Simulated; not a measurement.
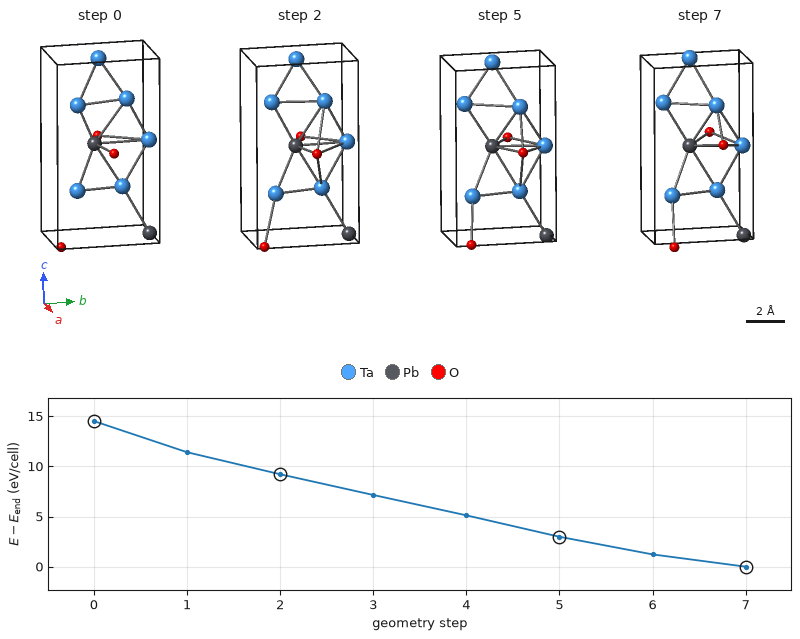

Frames of a relaxation of a crystal of Ta$_{3}$PbO (a generated structure, set up in P1) (coarse preliminary run), marked on the history of the run. A ball-and-stick model of the cell of the calculation, seen slightly off an axis.

Theory: DFT PBE, scalar-relativistic, plane waves, PAW.

Input
```yaml
crystal:
  lattice:
    - [-0.0241021998, -0.0277802127, 4.5215944879]
    - [5.6294170715, 0.0485044844, -0.0315839121]
    - [0.0840122313, 10.1648343148, -0.0630529535]
  atoms:
    - { symbol: Ta, position: [0.5099129074, 0.9742740248, 0.5125813873] }
    - { symbol: Ta, position: [0.477132758, 0.4865520392, -0.0318530616] }
    - { symbol: Ta, position: [0.5000322178, 0.7152251489, 0.2684820541] }
    - { symbol: Ta, position: [0.4661544549, 0.2858876864, 0.7185902679] }
    - { symbol: Ta, position: [0.5213432329, 0.2715308358, 0.2609299255] }
    - { symbol: Ta, position: [0.5504199804, 0.751217937, 0.7470602689] }
    - { symbol: Pb, position: [0.5559276951, -0.0280738129, 0.0118691854] }
    - { symbol: Pb, position: [0.481721816, 0.4461849167, 0.5074325238] }
    - { symbol: O, position: [-0.0083401613, 0.5555357967, 0.4989254915] }
    - { symbol: O, position: [-0.0543049012, 0.0416654274, 0.0059819574] }
basis:
  ecutwfc: 420
kpoints:
  mp_grid: { grid: [6, 4, 2] }
hamiltonian:
  xc: pbe
scf:
  occupations: { method: gaussian, width: 0.2 }
  lower_state_search: "off"
output:
  forces: true
  stress: true
  eigenvalues: true
relax:
  adjacent_minimum: "off"
  f_tol: 0.025
  max_steps: 60
  cell: { stress_tol: 0.25 }
```

Run as
```bash
dft run input.yaml --threads 1 --pin off --max-ram 2560MiB --backend cpu --events-out ev --progress --plain --runs-dir out
```

**Describe the path.**

The run was cut off at its time limit before the relaxation converged, so the last structure is only a point on the way. The energy falls by 14.515 eV per cell of the calculation in 7 geometry steps. Largest force component: 9.1 eV/Å at the start, 3.9 eV/Å at the end. Pressure: 4.67 GPa at the start and 4.35 GPa at the end. O9 moves most relative to the cell: 0.95 Å roughly along [−1 3 1]. By element the largest moves are O 0.95 Å, Ta 0.78 Å, Pb 0.29 Å. The volume changes by −19.5 %, with a 4.522 → 3.930 Å (−13.1 %), b 5.630 → 5.431 Å (−3.5 %), c 10.165 → 9.774 Å (−3.8 %), α 89.0° → 90.1°, β 90.7° → 86.5°, γ 90.6° → 91.4°. Some distances before and after: Ta2–O10 3.472 → 1.751 Å, Ta4–O10 3.991 → 2.453 Å, Ta1–O9 3.233 → 1.860 Å, Ta6–O9 3.439 → 2.222 Å. New bonds form: Ta1–O9 (3.23 → 1.86 Å), Ta2–O10 (3.47 → 1.75 Å), Ta4–O10 (3.99 → 2.45 Å), Ta4–Pb7 (3.46 → 2.85 Å). Bond angles that change, for instance: Pb8–O9–Pb8 149.3° → 105.2°, Ta5–Ta2–Ta6 164.4° → 129.4°, Ta2–Pb7–O10 108.6° → 141.7°. The space group stays P1 (No. 1). Cost: 6.8 min on 1 thread of Intel(R) Xeon(R) Platinum 8259CL CPU @ 2.50GHz (Skylake/Cascade Lake), on a shared host, peak memory 0.76 GiB. From step 0 to 2: Ta4 moves most (0.37 Å), volume −4.8 %, energy −5.301 eV per cell of the calculation. From step 2 to 5: O9 moves most (0.56 Å), volume −12.8 %, energy −6.232 eV per cell of the calculation. From step 5 to 7: O10 moves most (0.37 Å), volume −3.1 %, energy −2.982 eV per cell of the calculation.

```json
{"step": "0", "E − E(0), meV/atom": "0.00", "largest force component, eV/Å": "9.1355", "pressure, GPa": "4.67", "volume, Å³/atom": "25.870"}
{"step": "1", "E − E(0), meV/atom": "-310.28", "largest force component, eV/Å": "4.0425", "pressure, GPa": "-1.06", "volume, Å³/atom": "25.868"}
{"step": "2", "E − E(0), meV/atom": "-530.08", "largest force component, eV/Å": "2.5565", "pressure, GPa": "-1.90", "volume, Å³/atom": "24.639"}
{"step": "3", "E − E(0), meV/atom": "-736.59", "largest force component, eV/Å": "2.3868", "pressure, GPa": "-2.18", "volume, Å³/atom": "23.559"}
{"step": "4", "E − E(0), meV/atom": "-939.61", "largest force component, eV/Å": "2.5787", "pressure, GPa": "-1.30", "volume, Å³/atom": "22.495"}
{"step": "5", "E − E(0), meV/atom": "-1153.31", "largest force component, eV/Å": "2.8217", "pressure, GPa": "1.16", "volume, Å³/atom": "21.493"}
{"step": "6", "E − E(0), meV/atom": "-1329.11", "largest force component, eV/Å": "2.2406", "pressure, GPa": "3.05", "volume, Å³/atom": "21.050"}
{"step": "7", "E − E(0), meV/atom": "-1451.50", "largest force component, eV/Å": "3.8515", "pressure, GPa": "4.35", "volume, Å³/atom": "20.818"}
```
